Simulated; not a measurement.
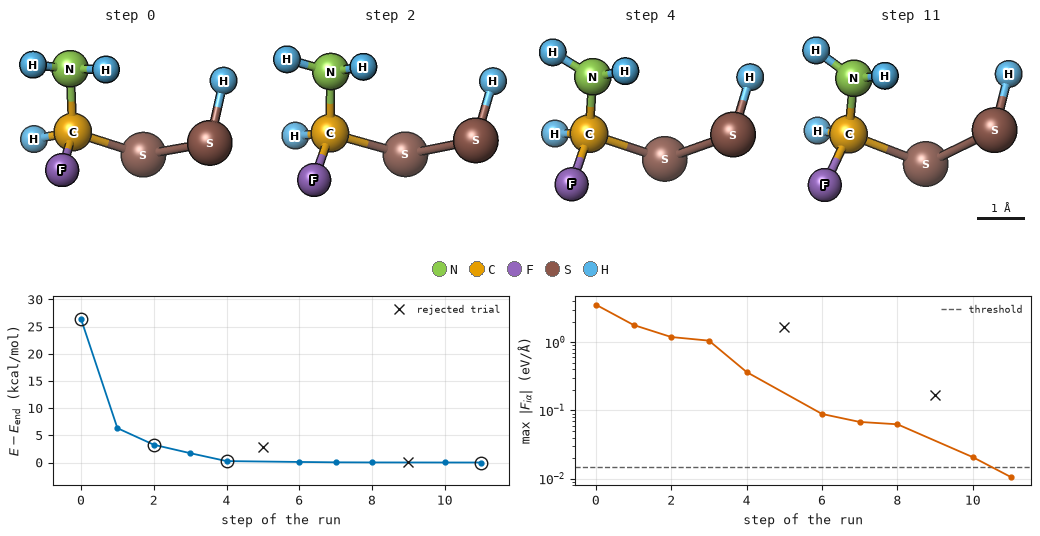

Frames of a relaxation of CH₄FNS₂, marked on the history of the run. The picture is a ball-and-stick view, seen at a tilt.

The run was meant to prepare an end point of a later path (torsion) calculation, from a guessed geometry; whether the relaxed structure still is that end point isn't judged here.

These are results of an electronic-structure code, RKS B3LYP-D4/6-31G, not measurements. Settings: no spin polarisation; force threshold 0.015 eV/Å; at most 40 steps.

**What happens along the run?**

After 9 accepted moves (11 points after the start) the energy has fallen by 26.4 kcal/mol. Largest force component: 3.6 eV/Å at the start, 0.011 eV/Å at the end. The line search rejected the trial steps at points 5, 9 of the run, counted from 0. The atom that moves furthest after the best rigid fit is the F atom (0.51 Å). By element the largest moves are F 0.51 Å, H 0.41 Å, N 0.33 Å, S 0.32 Å, C 0.13 Å. Some distances before and after: S–S 2.067 → 2.245 Å, C–S 1.753 → 1.925 Å, C–F 1.341 → 1.455 Å, C–N 1.455 → 1.385 Å. Among the angles between lasting bonds that change: C–N–H 101.7° → 118.1°, H–N–H 102.0° → 116.6°, C–N–H 108.4° → 118.7°. Among other motions, groups turn about C–S by about 30°. From step 0 to 2: an H atom moves most (0.31 Å), energy −23.1 kcal/mol. From step 2 to 4: an H atom moves most (0.25 Å), energy −3.01 kcal/mol. From step 4 to 11: the F atom moves most (0.16 Å), energy −0.26 kcal/mol.

```
step  E − E(0), kcal/mol  largest force component, eV/Å      note
   0                0.00                         3.5648          
   1              -20.08                         1.7941          
   2              -23.13                         1.1937          
   3              -24.68                         1.0566          
   4              -26.14                         0.3654          
   5              -23.50                         1.6904  rejected
   6              -26.30                         0.0886          
   7              -26.36                         0.0677          
   8              -26.39                         0.0625          
   9              -26.38                         0.1710  rejected
  10              -26.40                         0.0206          
  11              -26.40                         0.0106
```

Limits of the set-up: the basis has no polarisation functions, which atoms past neon need.

Timing: the B3LYP-D4/6-31G relaxation behind this (9 atoms in its input) took 83 s of wall time on one thread of Intel Xeon at 2.5 GHz (Skylake/Cascade Lake), with a peak memory of 0.17 GiB. Command: `dft run input.yaml --threads 1 --pin off --max-ram 2048MiB --backend cpu --events-out ev --progress --plain --runs-dir out`. The host was shared, so the time is rough. The program was a development build.
